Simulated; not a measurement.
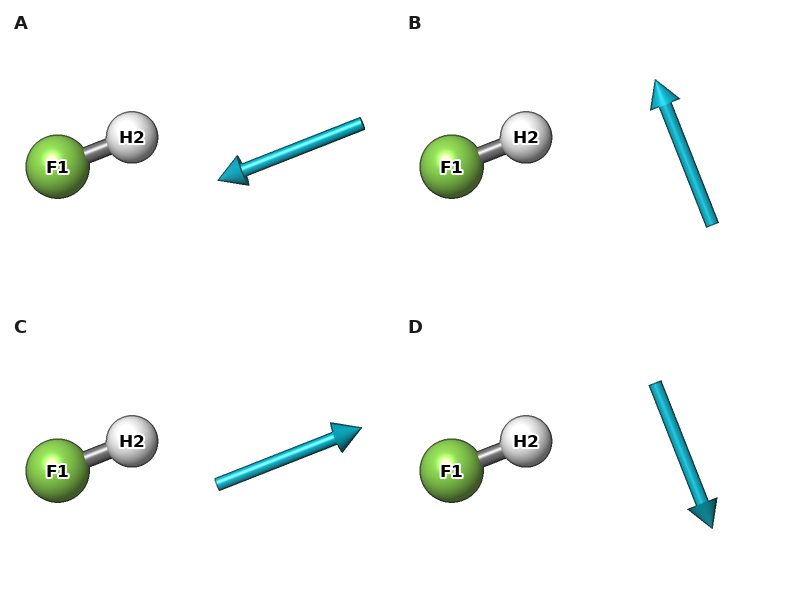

The same molecule four times, each with an arrow. Computed geometry: PBE0-D4/def2-TZVP optimisation. Level of theory: RKS PBE0-D4/def2-TZVP.

Question: Which arrow points along the dipole moment, from the negative to the positive end?

Answer: C. The dipole moment is 1.93 D; it points from the side of F1 to the side of H2 (the outermost atoms at the two ends).

Time and hardware: a run of the PBE0-D4/def2-TZVP relaxation behind this (2 atoms in its input) took 0.55 s of wall time on 4 threads of Arm Neoverse V2. The host was shared, and the program was a development build.
